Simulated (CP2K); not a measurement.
# NEXAFS of 1,4-dioxane from linear-response TDDFT, part 2 of 2

Wanted: line positions and strengths at the C K edge of 1,4-dioxane.

CP2K 2026.2; core excitations of 1,4-dioxane by linear-response TDDFT with core-valence separation.

So far. Step 2 (Relaxing the start structure): The optimisation converged. Bond lengths (Å): C1–C2 1.521, C1–O6 1.444, C2–O3 1.446, O3–C4 1.443, C4–C5 1.520, C5–O6 1.445, C–H 1.099 to 1.105. Step 4 (GW2X correction, C K edge): Against PBEh(45%) in aug-cc-pVDZ, the leading line moves by +6.26 eV, to 291.38 eV.

### 5. Another functional, C K edge

Level of this step: core excitations by linear-response TDDFT with core-valence separation, all-electron GAPW, PBE0 (CP2K).

Changed: functional from PBEh(45%) to PBE0.

Contents of run.inp:

```
&GLOBAL
  PROJECT mol
  RUN_TYPE ENERGY
  PRINT_LEVEL LOW
  PREFERRED_DIAG_LIBRARY SCALAPACK
&END GLOBAL
&FORCE_EVAL
  &DFT
    BASIS_SET_FILE_NAME EMSL_BASIS_SETS
    POTENTIAL_FILE_NAME POTENTIAL
    AUTO_BASIS RI_XAS MEDIUM
    CHARGE 0
    &MGRID
      CUTOFF 300
      REL_CUTOFF 50
      NGRIDS 5
    &END MGRID
    &QS
      METHOD GAPW
    &END QS
    &POISSON
      PERIODIC NONE
      PSOLVER WAVELET
    &END POISSON
    &SCF
      SCF_GUESS ATOMIC
      EPS_SCF 1.0E-07
      MAX_SCF 60
    &END SCF
    &XC
      &XC_FUNCTIONAL
        &HYB_GGA_XC_PBEH
        &END HYB_GGA_XC_PBEH
      &END XC_FUNCTIONAL
      &HF
        FRACTION 0.25
        &MEMORY
          MAX_MEMORY 6000
        &END MEMORY
      &END HF
    &END XC
    &XAS_TDP
      &DONOR_STATES
        DEFINE_EXCITED BY_INDEX
        ATOM_LIST 1
        STATE_TYPES 1s
        N_SEARCH 6
        LOCALIZE
      &END DONOR_STATES
      TAMM_DANCOFF T
      N_EXCITED 30
      GRID C 150 200
      &KERNEL
        RI_REGION 3
        &XC_FUNCTIONAL
          &HYB_GGA_XC_PBEH
          &END HYB_GGA_XC_PBEH
        &END XC_FUNCTIONAL
        &EXACT_EXCHANGE
          FRACTION 0.25
        &END EXACT_EXCHANGE
      &END KERNEL
    &END XAS_TDP
    &LOCALIZE
    &END LOCALIZE
  &END DFT
  &SUBSYS
    &CELL
      ABC 13 13 13
      PERIODIC NONE
    &END CELL
    &TOPOLOGY
      &CENTER_COORDINATES
      &END CENTER_COORDINATES
    &END TOPOLOGY
    &COORD
      C     1.265645    0.535094   -0.012939
      C     0.939485   -0.854485    0.512533
      O    -0.176166   -1.457703   -0.181520
      C    -1.099796   -0.467439   -0.681135
      C    -1.107213    0.787632    0.176952
      O     0.172084    1.459474    0.172685
      H     2.126998    0.951331    0.529598
      H     1.530876    0.482830   -1.084400
      H     1.799031   -1.525067    0.369978
      H     0.722225   -0.803567    1.594603
      H    -0.844957   -0.210056   -1.725274
      H    -2.095227   -0.934786   -0.679863
      H    -1.843520    1.509192   -0.204561
      H    -1.389464    0.527550    1.213343
    &END COORD
    &KIND C
      BASIS_SET aug-cc-pVDZ
      POTENTIAL ALL
    &END KIND
    &KIND O
      BASIS_SET aug-cc-pVDZ
      POTENTIAL ALL
    &END KIND
    &KIND H
      BASIS_SET aug-cc-pVDZ
      POTENTIAL ALL
    &END KIND
  &END SUBSYS
&END FORCE_EVAL
```

Run with:

```sh
OMP_NUM_THREADS=4 cp2k.psmp -i run.inp -o run.out
```

Numbers of over 12 decimals in the logs are rounded to 6 here.

Log:

```text
 [... SCF ...]
 Total energy:                                              -307.342447
 [...]
  # Start of calculations for donor state of type 1s for atom   1 of kind C
    The following localized MO(s) have been associated with the donor state(s)
    based on the overlap with the components of a minimal STO basis:
                                             Spin   MO index     overlap(sum)
                                                1          5          0.99187
    The next best overlap for spin 1 is 0.00000 for MO with index    1
    Mulliken population analysis retricted to the associated MO(s) yields:
                                                  Spin  MO index     charge
                                                     1         5      0.992
    Calculations done:
    First singlet XAS excitation energy (eV):                278.661571
  !===========================================================================!
  !     End of TDDFPT driven X-rays absorption spectroscopy calculations      !
  !===========================================================================!
 ENERGY| Total FORCE_EVAL ( QS ) energy [hartree]           -307.342447
```

Elapsed: 54 s, on 4 threads of Arm Neoverse V1, shared host; peak memory 2.5 GiB.

Against PBEh(45%) in aug-cc-pVDZ, the leading line moves by -6.46 eV, to 278.66 eV; the strength of C1's goes from 0.0248 to 0.0057, so the two may not be the same state. The next line of C1 over the strength cut lies 0.54 eV higher, against 0.41.

### 6. Another basis, C K edge

Changed: basis from aug-cc-pVDZ to pc-2.

Contents of run.inp:

```
&GLOBAL
  PROJECT mol
  RUN_TYPE ENERGY
  PRINT_LEVEL LOW
  PREFERRED_DIAG_LIBRARY SCALAPACK
&END GLOBAL
&FORCE_EVAL
  &DFT
    BASIS_SET_FILE_NAME EMSL_BASIS_SETS
    POTENTIAL_FILE_NAME POTENTIAL
    AUTO_BASIS RI_XAS MEDIUM
    CHARGE 0
    &MGRID
      CUTOFF 300
      REL_CUTOFF 50
      NGRIDS 5
    &END MGRID
    &QS
      METHOD GAPW
    &END QS
    &POISSON
      PERIODIC NONE
      PSOLVER WAVELET
    &END POISSON
    &SCF
      SCF_GUESS ATOMIC
      EPS_SCF 1.0E-07
      MAX_SCF 60
    &END SCF
    &XC
      &XC_FUNCTIONAL
        &HYB_GGA_XC_PBEH
          _BETA 0.45
        &END HYB_GGA_XC_PBEH
      &END XC_FUNCTIONAL
      &HF
        FRACTION 0.45
        &MEMORY
          MAX_MEMORY 6000
        &END MEMORY
      &END HF
    &END XC
    &XAS_TDP
      &DONOR_STATES
        DEFINE_EXCITED BY_INDEX
        ATOM_LIST 1
        STATE_TYPES 1s
        N_SEARCH 6
        LOCALIZE
      &END DONOR_STATES
      TAMM_DANCOFF T
      N_EXCITED 30
      GRID C 150 200
      &KERNEL
        RI_REGION 3
        &XC_FUNCTIONAL
          &HYB_GGA_XC_PBEH
            _BETA 0.45
          &END HYB_GGA_XC_PBEH
        &END XC_FUNCTIONAL
        &EXACT_EXCHANGE
          FRACTION 0.45
        &END EXACT_EXCHANGE
      &END KERNEL
    &END XAS_TDP
    &LOCALIZE
    &END LOCALIZE
  &END DFT
  &SUBSYS
    &CELL
      ABC 13 13 13
      PERIODIC NONE
    &END CELL
    &TOPOLOGY
      &CENTER_COORDINATES
      &END CENTER_COORDINATES
    &END TOPOLOGY
    &COORD
      C     1.265645    0.535094   -0.012939
      C     0.939485   -0.854485    0.512533
      O    -0.176166   -1.457703   -0.181520
      C    -1.099796   -0.467439   -0.681135
      C    -1.107213    0.787632    0.176952
      O     0.172084    1.459474    0.172685
      H     2.126998    0.951331    0.529598
      H     1.530876    0.482830   -1.084400
      H     1.799031   -1.525067    0.369978
      H     0.722225   -0.803567    1.594603
      H    -0.844957   -0.210056   -1.725274
      H    -2.095227   -0.934786   -0.679863
      H    -1.843520    1.509192   -0.204561
      H    -1.389464    0.527550    1.213343
    &END COORD
    &KIND C
      BASIS_SET pc-2
      POTENTIAL ALL
    &END KIND
    &KIND O
      BASIS_SET pc-2
      POTENTIAL ALL
    &END KIND
    &KIND H
      BASIS_SET pc-2
      POTENTIAL ALL
    &END KIND
  &END SUBSYS
&END FORCE_EVAL
```

Log:

```text
 [... SCF ...]
 Total energy:                                              -307.444370
 [...]
  # Start of calculations for donor state of type 1s for atom   1 of kind C
    The following localized MO(s) have been associated with the donor state(s)
    based on the overlap with the components of a minimal STO basis:
                                             Spin   MO index     overlap(sum)
                                                1          5          0.99812
    The next best overlap for spin 1 is 0.00000 for MO with index    1
    Mulliken population analysis retricted to the associated MO(s) yields:
                                                  Spin  MO index     charge
                                                     1         5      0.999
    Calculations done:
    First singlet XAS excitation energy (eV):                285.066743
  !===========================================================================!
  !     End of TDDFPT driven X-rays absorption spectroscopy calculations      !
  !===========================================================================!
 ENERGY| Total FORCE_EVAL ( QS ) energy [hartree]           -307.444370
```

It took 84 s on 4 threads; peak memory 4.5 GiB; 4.6 min of CPU time.

Against PBEh(45%) in aug-cc-pVDZ, the leading line moves by -0.05 eV, to 285.07 eV; the strength of C1's goes from 0.0248 to 0.0395.

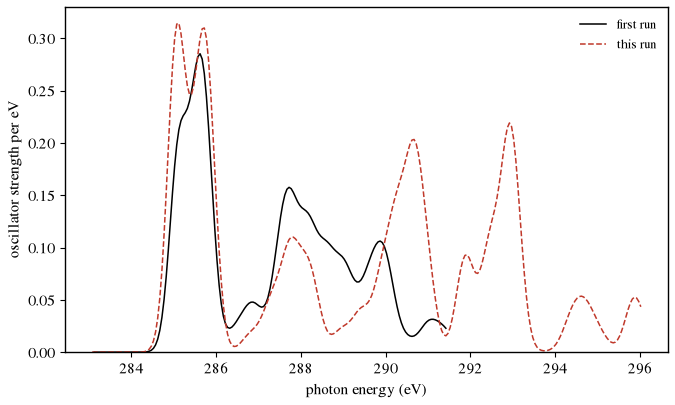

This run beside the first.

### 7. The C K edge level by level

```csv
level,exact exchange (%),C1 (eV)
PBE0,25,278.66
PBEh(45%),45,285.12
PBEh(45%) + GW2X,45,291.38
```

Leading lines.

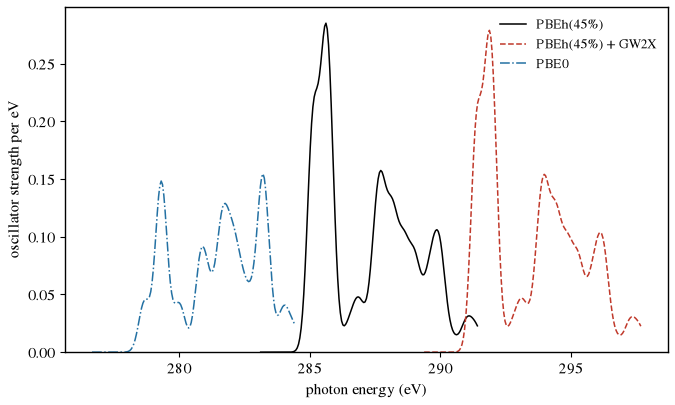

The spectrum at each level.

### 8. Results

| Item | Value |
| --- | --- |
| C 1s ionisation energy, PBEh(45%) + GW2X | C1 293.54 eV |
| C K edge, leading lines, PBEh(45%) + GW2X | C1 291.38 eV |

What this shows: At the C K edge the leading line of C1 moves from 278.7 eV (PBE0) to 285.1 eV (PBEh(45%)); with GW2X it lies at 291.4 eV (PBEh(45%)). Lines are vertical, at one geometry, with no vibrational structure. GW2X ionisation energies and lines can be off by 1 to 2 eV either way, and a good line position may hide errors that cancel. These values hold no scalar relativity, about 0.1 eV for C 1s. Rydberg lines, and the discretised continuum above threshold, depend on the basis and the box.

[Banner, clock and machine lines of the logs are left out without a mark of their own.]

[Logs are printed without paths, hosts, clocks, repeated set-up lines and the standing remarks that a program may print on its own settings, such as how far it seeks lower states.]

[Hosts, paths, dates, database ids (printed as entryN), source tags and the programs' standing remarks are cut or masked in the printed files.]
